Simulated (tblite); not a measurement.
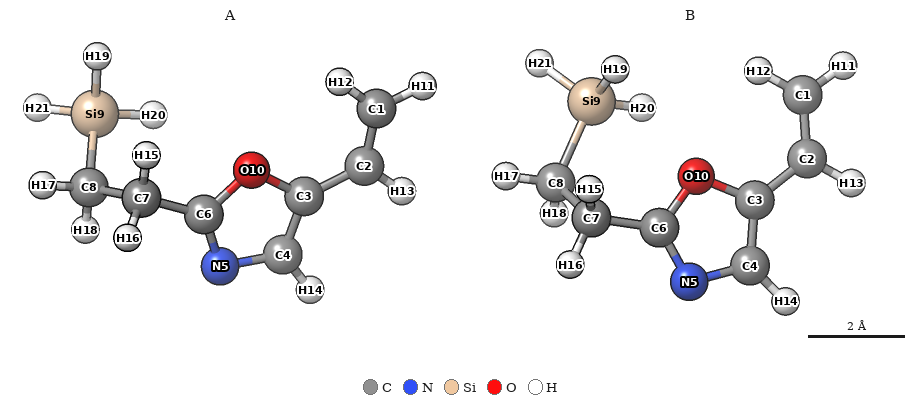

Two geometries of C7H11NOSi, drawn at one scale. One is the start of a relaxation, the other its converged end. The picture is a ball-and-stick view, seen at a tilt.

Level of theory: GFN2-xTB geometry optimisation, gas phase (tblite). 

Which of the two is the end point?

Answer. Structure B is the relaxed one. The energy falls by 0.238 eV in 221 geometry steps. The atom that moves furthest after the best rigid fit is H21 (1.44 Å). By element the largest moves are H 1.44 Å, C 1.03 Å, Si 0.89 Å, N 0.74 Å, O 0.42 Å. Some distances before and after: C8–Si9 1.863 → 1.909 Å, C3–O10 1.395 → 1.363 Å, Si9–H19 1.494 → 1.463 Å, C2–C3 1.413 → 1.438 Å. Bond angles that change, for instance: C3–C2–H13 118.5° → 114.4°, C2–C3–O10 125.0° → 121.3°, C8–Si9–H21 110.2° → 106.5°. Among other motions, torsion angles change about C6–C7 by about 50°, C8–Si9 by about 20°. Cost: 1.7 s on 1 thread of Arm Neoverse V2 (shared host).
